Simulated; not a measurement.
# InS/InS (GaSe type multilayer): band gap by G0W0 on PBE, part 2 of 2

Wanted: the fundamental gap of InS/InS (GaSe type multilayer) with a many-body correction, and what it costs.

PBE, then G0W0 on it, plane waves, PAW. Known limits of the many-body steps: not at the basis limit; coarse mesh for a sheet; no spin-orbit coupling.

So far. Step 3 (The PBE band structure): The gap is indirect, with the least direct gap 0.04 eV higher.

### 4. G0W0 on the 6×6×1 mesh

G0W0 replaces the xc potential by the self-energy, built once from these orbitals. Only a window of levels is corrected, while the sums run over the empty bands that the input names. This step takes PAW set soft_1 files.

This step: G0W0 on PBE, plane waves, PAW; PAW set soft_1.

input.yaml

```yaml
crystal:
  lattice:
    - [3.8785690487, 0.0, 0.0]
    - [-1.9392845244, 3.3589393265, 0.0]
    - [0.0, 0.0, 49.8]
  atoms:
    - { symbol: In, position: [0.3333333333, 0.6666666667, 0.4467354628] }
    - { symbol: In, position: [0.3333333333, 0.6666666667, 0.390549983] }
    - { symbol: S, position: [0.6666666667, 0.3333333333, 0.470502757] }
    - { symbol: S, position: [0.6666666667, 0.3333333333, 0.3666339548] }
    - { symbol: In, position: [0.6666666667, 0.3333333333, 0.609450017] }
    - { symbol: In, position: [0.6666666667, 0.3333333333, 0.5532645372] }
    - { symbol: S, position: [0.3333333333, 0.6666666667, 0.6333660452] }
    - { symbol: S, position: [0.3333333333, 0.6666666667, 0.529497243] }
  periodic: [true, true, false]
kpoints:
  mp_grid: { grid: [6, 6, 1] }
hamiltonian:
  xc: pbe
  pseudopotentials: { kind: paw, paw: { folder: soft_1 } }
scf:
  occupations: { method: fixed }
  convergence: { dr2_threshold: 1.0e-10 }
gw:
  n_empty_bands: 520
  ecut_chi: 50.0
  qp_bands: [v2, c2]
  qp_kpoints: band_edges
  screening: { model: contour_deformation }
```

Launch:

```
$ dft run input.yaml --threads 8 --pin off --max-ram 17510MiB --backend cpu --events-out ev --progress --plain --runs-dir out
```

Numbers of over 12 decimals in the logs are rounded to 6 here.

The program printed:

```text
[...]
Crystal: 8 atoms, lattice volume = 648.788 Å³
Basis set: ecut = 420 eV, 12815 PW (Γ)
Bands: 46, of which v1, the nominal top of the filled ones, is band 38 counted from 1 (37 counted from 0)
Symmetry: 12 space group operations
[...]
k-points: 7 of 36
[...]
SCF iter   1: F=—  HF=-26005.718245 eV  |F-HF|=—  |Δ(HF+E_count)|=         —  Δρ=2.18e-2  dr2=6.56e0  ethr=3.10e-3  ⟨swp⟩=7.3  Hψ=1544  notcnv=0  defer=40
[...]
SCF iter  15: F=-26004.095426 eV  HF=-26004.095426 eV  |F-HF|=5.82e-11  |Δ(HF+E_count)|=  2.55e-11  Δρ=4.02e-8  dr2=5.13e-11  ethr=1.00e-12  ⟨swp⟩=22.4  Hψ=1767  notcnv=0
SCF 1 converged in 15 iterations: F = -26004.095426 eV  dr2 = 5.13e-11
[...]
G₀W₀ screening: q 1/7
[... further progress lines ...]
SCF converged after 15 iterations
Free energy (F): -26004.095426 eV
[...]
Internal energy: -26004.095426 eV  (E = F + TS)
E sigma→0 (E₀):  -26004.095426 eV
Fermi energy:    -6.153199 eV
[...]
--- Band table (eV; the first three rows and the last of 7) ---
  k-point 0: bands = [... 34 lower, -7.0531, -7.0531, -6.8132, -6.1532, -4.7334, -4.1850, -3.1716, -3.0871, ... 4 higher]
  k-point 1: bands = [... 34 lower, -7.3568, -7.2942, -6.5514, -6.1543, -3.7967, -3.5717, -2.5450, -2.3974, ... 4 higher]
  k-point 2: bands = [... 34 lower, -7.8168, -7.7297, -6.7239, -6.6327, -3.7974, -3.5593, -3.4835, -3.3467, ... 4 higher]
  k-point 6: bands = [... 34 lower, -7.8589, -7.8589, -7.2214, -7.2214, -3.8141, -3.5633, -2.8782, -2.8782, ... 4 higher]
  ° read free of the cell's end (the report's vacuum.weakly_bound_levels)
--- G₀W₀: contour deformation, 6 samples at zero and on the imaginary axis and 2 off it, 36 q-points, 520 empty bands' worth ---
  eigenvalues of the whole cell's RPA ε∞ on this k-mesh (on a slab, of 1 + 4πα/V) = 1.2693, 2.8986, 2.8986; static W/v taken at q = 0 is 0.477545
  gw.qp_kpoints: band_edges: 6 of 7 stored k-points solved, in 1 pass; an edge of the gap read off the rows below is read off those points alone
    valence top: of the k-points left out ik 5 came nearest to being solved in a further pass, in band 38 (counted from 1, as in the quasiparticle table): it holds the edge there only if its correction is more favourable than any solved in that band by at least 0.731 eV; those differ by 0.188 eV
    conduction bottom: of the k-points left out ik 5 came nearest to being solved in a further pass, in band 39 (counted from 1, as in the quasiparticle table): it holds the edge there only if its correction is more favourable than any solved in that band by at least 0.924 eV; those differ by 0.533 eV
    ik  band        ε_KS         Σx   Σc(E_QP)       V_xc       Z   E_QP_lin       E_QP  E_QP is
     0    37     -6.8132   -15.8944     1.7488   -13.6624  0.7422    -7.3037    -7.2965  root
     0    38     -6.1532   -16.1509     1.5064   -14.3091  0.7516    -6.4906    -6.4886  root
     0    39     -4.7334   -10.1925    -2.8705   -13.6845  0.7814    -4.1066    -4.1119  root
     0    40     -4.1850   -10.5482    -2.9549   -14.2388  0.7717    -3.4352    -3.4492  root
     1    37     -6.5514   -16.1667     1.7487   -13.9583  0.7474    -7.0159    -7.0110  root
     1    38     -6.1543   -16.6382     1.6632   -14.6046  0.7512    -6.5272    -6.5247  root
     1    39     -3.7967   -10.6973    -3.1183   -14.6090  0.7707    -2.9918    -3.0033  root
     1    40     -3.5717   -10.7255    -3.2183   -14.7898  0.7655    -2.7105    -2.7256  root
     2    37     -6.7239   -16.1166     1.7192   -13.9340  0.7498    -7.1919    -7.1872  root
     2    38     -6.6327   -16.1777     1.6711   -14.0542  0.7515    -7.0893    -7.0850  root
     2    39     -3.7974    -7.2075    -3.2630   -10.9437  0.7870    -3.3201    -3.3240  root
     2    40     -3.5593    -9.3680    -3.3208   -13.4495  0.7744    -2.7863    -2.7985  root
     3    37     -7.3841   -15.2764     1.7224   -12.9966  0.7470    -7.9507    -7.9416  root
     3    38     -7.0704   -15.4949     1.6136   -13.3722  0.7542    -7.5850    -7.5794  root
     3    39     -4.1360    -7.8774    -3.0228   -11.3375  0.7835    -3.6956    -3.6987  root
     3    40     -3.8827    -8.9005    -3.2038   -12.7584  0.7818    -3.2212    -3.2287  root
     4    37     -6.5093   -16.2778     1.6868   -14.1502  0.7508    -6.9542    -6.9502  root
     4    38     -6.4549   -16.5414     1.7361   -14.3846  0.7501    -6.8792    -6.8757  root
     4    39     -3.1840   -10.7415    -3.4260   -15.0885  0.7634    -2.2444    -2.2631  root
     4    40     -3.1126   -10.8104    -3.4536   -15.1892  0.7615    -2.1654    -2.1874  root
     6    37     -7.2214   -15.4871     1.5863   -13.3777  0.7577    -7.7504    -7.7445  root
     6    38     -7.2214   -15.4871     1.5863   -13.3777  0.7577    -7.7504    -7.7445  root
     6    39     -3.8141    -7.0169    -3.0807   -10.4854  0.7838    -3.4235    -3.4262  root
     6    40     -3.5633    -7.4112    -3.1211   -10.9632  0.7780    -3.1286    -3.1324  root
```

Elapsed: 3.1 min, on 8 threads of Arm Neoverse V2, shared host; peak memory 8.9 GiB; 24 min of CPU time.

Numbers from this step:

* bands summed: 558
* plane waves in the screening matrix: 501
* q-points in the mesh: 36
* G0W0 gap on the mesh: 2.377 eV
* k of the valence top: 0, 0, 0
* k of the conduction bottom: 0, 0, 0
* starting gap on the mesh: 1.420 eV
* Z at the valence top: 0.7516
* Z at the conduction bottom: 0.7814
* least direct G0W0 gap on the computed points: 2.377 eV

The gap on the mesh goes from 1.42 eV to 2.38 eV, a correction of +0.96 eV. Between the two edge states, bare exchange in place of the xc potential would open the gap by 5.33 eV, and correlation takes back 4.38 eV. The start differs from the 1.38 eV found before because this mesh misses an edge.

Limits: finite bands, cutoff and mesh; coarse mesh for a sheet; no spin-orbit coupling. v1 is the top filled band, c1 the lowest empty one. The levels before and after the correction (eV, zero at the valence-band top of each column):

```csv
,conduction bottom,valence top
Kohn-Sham,1.42,0.00
G0W0,2.38,0.00
```

```csv
,level,occupation,energy (eV)
Kohn-Sham,Γ v2,2,-0.660
Kohn-Sham,Γ v1,2,0.000
Kohn-Sham,Γ c1,0,1.420
Kohn-Sham,Γ c2,0,1.968
G0W0,Γ v2,2,-0.808
G0W0,Γ v1,2,0.000
G0W0,Γ c1,0,2.377
G0W0,Γ c2,0,3.039
```

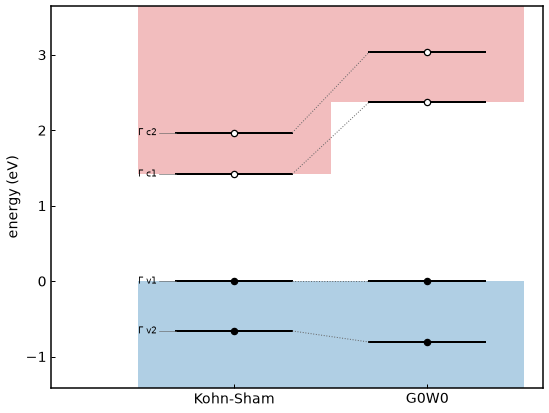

Levels before and after the correction. Shaded: valence and conduction bands. Filled marks are occupied levels, open marks empty ones.

The parts of the quasiparticle energy at the two band edges (eV; QP = start + Σx + Σc − Vxc):

```csv
run,edge,start,Σx,Σc,Vxc,Z,QP
G0W0,valence top,-6.15,-16.15,1.51,-14.31,0.75,-6.49
G0W0,conduction bottom,-4.73,-10.19,-2.87,-13.68,0.78,-4.11
```

The mesh misses an edge: the PBE gap is 1.42 eV on it and 1.38 eV over path and its own mesh together. Taking the shift of +0.96 eV as rigid gives 2.34 eV for the zone.

### 5. Spin-orbit coupling

The many-body steps leave out spin-orbit coupling, so its effect is taken from a two-component run, with twice the bands.

This step: DFT, PBE with spin-orbit coupling, plane waves, PAW; PAW set soft_1.

input.yaml, as its differences from that of step 4:

```diff
@@ -17,13 +17,25 @@
   mp_grid: { grid: [6, 6, 1] }
+  band_path:
+    path:
+      - [0.0, 0.0, 0.0]
+      - [0.5, 0.0, 0.0]
+      - [0.3333333333, 0.3333333333, 0.0]
+      - [0.1, 0.0, 0.0]
+    npoints: 1
 hamiltonian:
   xc: pbe
-  pseudopotentials: { kind: paw, paw: { folder: soft_1 } }
+  pseudopotentials: { kind: paw_fr, paw: { folder: soft_1 } }
 scf:
   occupations: { method: fixed }
-  convergence: { dr2_threshold: 1.0e-10 }
-gw:
-  n_empty_bands: 520
-  ecut_chi: 50.0
-  qp_bands: [v2, c2]
-  qp_kpoints: band_edges
-  screening: { model: contour_deformation }
+  n_extra_bands: 12
+magnetization:
+  noncollinear: true
+  spin_orbit: true
+output:
+  eigenvalues: true
+  forces: true
+  stress: true
+  write_density: true
+  write_potential: true
+  elf: true
+  volumetric_format: npy
```

The program printed:

```text
[...]
non-collinear run that drives no moment, with spin-orbit: no starting moment large enough to seed its density (crystal.atoms[].spin), no starting occupations that ask for one, no magnetisation constraint and no magnetic field, so the semilocal B_xc is pinned to zero
Crystal: 8 atoms, lattice volume = 648.788 Å³
Basis set: ecut = 420 eV, 12815 PW (Γ), exchange–correlation on 54×54×720 points (8 copies of the dense FFT grid, shifted against one another)
Bands: 88, of which v1, the nominal top of the filled ones, is band 76 counted from 1 (75 counted from 0)
Symmetry: 12 space group operations + 12 with time reversal
[...]
k-points: 7 of 36
Projection manifold: j_resolved (fully-relativistic pseudo-atomic orbitals)
[...]
SCF iter   1: F=—  HF=-26013.382994 eV  |F-HF|=—  |Δ(HF+E_count)|=         —  Δρ=2.18e-2  dr2=6.51e0  dr2_m=0.00e0 (ungated)  ethr=3.10e-3  |M|=0.00e0 ∫|m|=0.00e0 μB  |m|>n=0.0e0 m-floor=0.0e0 τ_xc=0.0e0  β_m=0.30  ⟨swp⟩=7.4  Hψ=1766  notcnv=0  defer=54
[...]
spin=Noncollinear: Resta preconditioning applied to the charge; magnetization (m_x, m_y, m_z) channels mix plain (no charge-response kernel on spin).
SCF iter   2: F=—  HF=-26011.975128 eV  |F-HF|=—  |Δ(HF+E_count)|=    1.41e0  Δρ=1.21e-2  dr2=1.11e0  dr2_m=0.00e0 (ungated)  ethr=3.10e-3  |M|=0.00e0 ∫|m|=0.00e0 μB  |m|>n=0.0e0 m-floor=0.0e0 τ_xc=0.0e0  β_m=0.39  ⟨swp⟩=3.9  Hψ=543  notcnv=0  defer=54
[...]
site 3: m = (+0.0000, +0.0000, +0.0000) μB, |m| = 0.0000 μB  (R = 1.05 Å)
  site 4: m = (+0.0000, +0.0000, +0.0000) μB, |m| = 0.0000 μB  (R = 1.05 Å)
  site 5: m = (+0.0000, +0.0000, +0.0000) μB, |m| = 0.0000 μB  (R = 1.04 Å)
  site 6: m = (+0.0000, +0.0000, +0.0000) μB, |m| = 0.0000 μB  (R = 1.05 Å)
  site 7: m = (+0.0000, +0.0000, +0.0000) μB, |m| = 0.0000 μB  (R = 1.04 Å)
Free energy (F): -26011.791066 eV
[...]
Internal energy: -26011.791066 eV  (E = F + TS)
E sigma→0 (E₀):  -26011.791066 eV
Fermi energy:    -6.148651 eV
[...]
--- Forces (eV/Å), atoms counted from 1 ---
  atom   1  In     0.00000000    -0.00000000    -0.01197688
  atom   2  In    -0.00000000     0.00000000    -0.06373571
  atom   3  S      0.00000000     0.00000000    -0.02223079
  atom   4  S     -0.00000000    -0.00000000    -0.06643521
  atom   5  In     0.00000000    -0.00000000     0.06373571
  atom   6  In     0.00000000     0.00000000     0.01197688
  atom   7  S      0.00000000    -0.00000000     0.06643521
  atom   8  S     -0.00000000    -0.00000000     0.02223079
  max |Σ_I F_I| component: 9.25e-18 eV/Å
--- 2D stress c σ (N/m, compression-positive) ---
        2.491295      -0.000000       0.000000
       -0.000000       2.491295       0.000000
        0.000000       0.000000       0.000000
  P = ½ c Tr σ = 2.4913 N/m
--- Band table (eV; the first three rows and the last of 7) ---
  k-point 0: bands = [... 72 lower, -6.8035, -6.8035, -6.1487, -6.1487, -4.7292, -4.7292, -4.1818, -4.1818, ... 8 higher]
  k-point 1: bands = [... 72 lower, -6.5483, -6.5483, -6.1522, -6.1522, -3.7923, -3.7923, -3.5675, -3.5675, ... 8 higher]
  k-point 2: bands = [... 72 lower, -6.7212, -6.7212, -6.6307, -6.6307, -3.7976, -3.7976, -3.5563, -3.5563, ... 8 higher]
  k-point 6: bands = [... 72 lower, -7.2320, -7.2320, -7.2081, -7.2081, -3.8157, -3.8157, -3.5529, -3.5529, ... 8 higher]
[key lines of the parts left out:]
SCF converged after 11 iterations
Magnetization: |M| = 0.0000 μB,  M = (+0.0000, +0.0000, +0.0000) μB
```

Run time: 29 s. Hardware: 8 threads; peak memory 4.5 GiB.

Numbers from this step:

```yaml
gap: 1.385 eV
valence_top_at: k = (0.100, 0.000, 0.000)
conduction_bottom_at: Γ
least_direct_gap: 1.419 eV
cell_height: 49.80 Å
thickness_between_outer_atoms: 13.28 Å
ionisation_potential_top_face: 6.114 eV
electron_affinity_top_face: 4.729 eV
```

The gap is that of PBE.

With spin-orbit coupling the PBE gap goes from 1.384 eV to 1.385 eV, a change of +0.001 eV, read at the same corners and edge points and on the mesh. Added to the G0W0 gap, 2.341 eV (2.377 eV on the mesh, less 0.036 eV for edges off it), it gives 2.342 eV.

### 6. Results

```yaml
pbe_gap: 1.38 eV, indirect (only 36 meV under the direct gap)
g0w0_gap_on_the_mesh: 2.38 eV, from k = Γ to k = Γ
g0w0_gap_over_the_zone_rigid_shift: 2.34 eV
with_the_spin_orbit_change: 2.34 eV
gw_settings: 6×6×1 mesh, 520 empty bands, screening to 50 eV, PAW set soft_1 files
known_limits: not at the basis limit; coarse mesh for a sheet
```

In words: The correction moves the gap on the mesh from 1.42 eV to 2.38 eV (+0.96 eV): the valence edge shifts by −0.34 eV and the conduction edge by +0.62 eV on the run's own scale; in a sheet such absolute shifts are far from their band limit. Z is 0.75 and 0.78 at the edges, as usual for well-defined quasiparticles. The GW step took 3.1 min, about 29 times the 6.4 s of the PBE step. The run is at finite bands, cutoff and mesh; with a second rung (256 bands and 28 eV gave 2.39 eV, 558 bands and 50 eV 2.38 eV), a line in one over the bands estimates the limit at 2.37 eV on this mesh. The mesh in the plane is coarse for a sheet; gap and any exciton binding can still move on denser ones.

[Paths, hosts, dates, memory and timing lines, banners, echoed tables and standing remarks are left out of the program output.]

[Logs are printed without paths, hosts, clocks, repeated set-up lines and the standing remarks that a program may print on its own settings, such as how far it seeks lower states.]

[Runs of the session that timed out or met a known fault of the program may be left out.]

[Cells called generated may have been cut or substituted from an entry of the Crystallography Open Database or the Materials Project.]

[Hosts, paths, dates, database ids (printed as entryN), source tags and the programs' standing remarks are cut or masked in the printed files.]
